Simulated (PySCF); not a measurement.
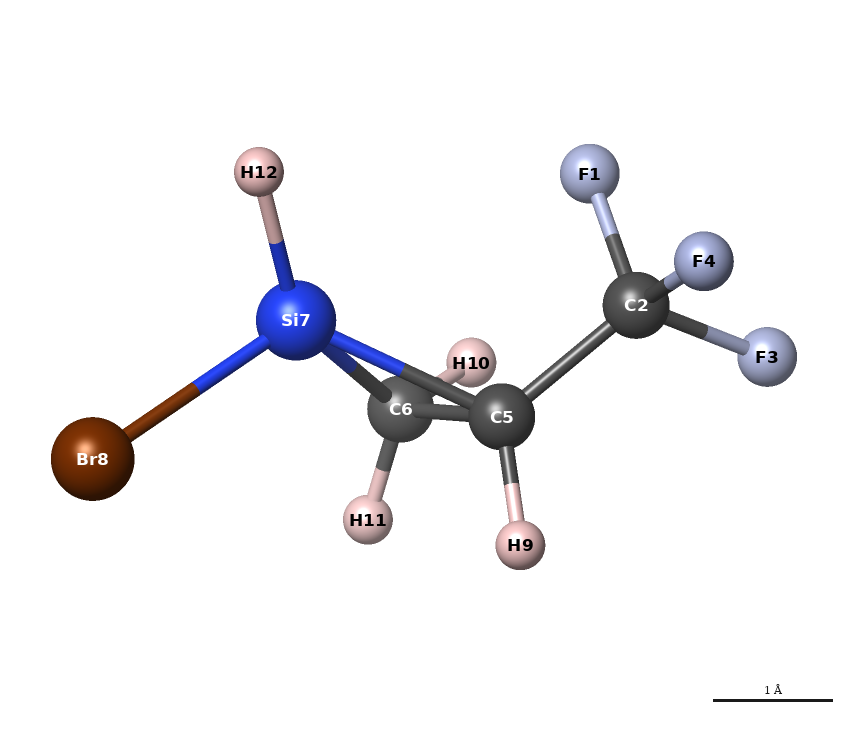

Orthographic view with a scale bar. Geometry: a frame of a GFN2-xTB molecular-dynamics simulation, not a minimum.

Reconstruct the coordinates (Å) as seen: x to the right, y up, z towards the viewer, origin at the mean of the atomic positions.

```xyz
12
C3H4BrF3Si
F    1.03   1.55  -0.41
C    1.42   0.45   0.27
F    2.52   0.01  -0.52
F    1.99   0.82   1.33
C    0.29  -0.49   0.29
C   -0.56  -0.43  -1.04
Si  -1.44   0.32   0.43
Br  -3.15  -0.85   1.22
H    0.45  -1.57   0.56
H    0.03  -0.03  -1.89
H   -0.84  -1.36  -1.41
H   -1.75   1.57   1.18
```

The PBE0/pcSseg-1 NMR shielding run behind this (12 atoms in its input) needed 69 s on one thread (processor not recorded).
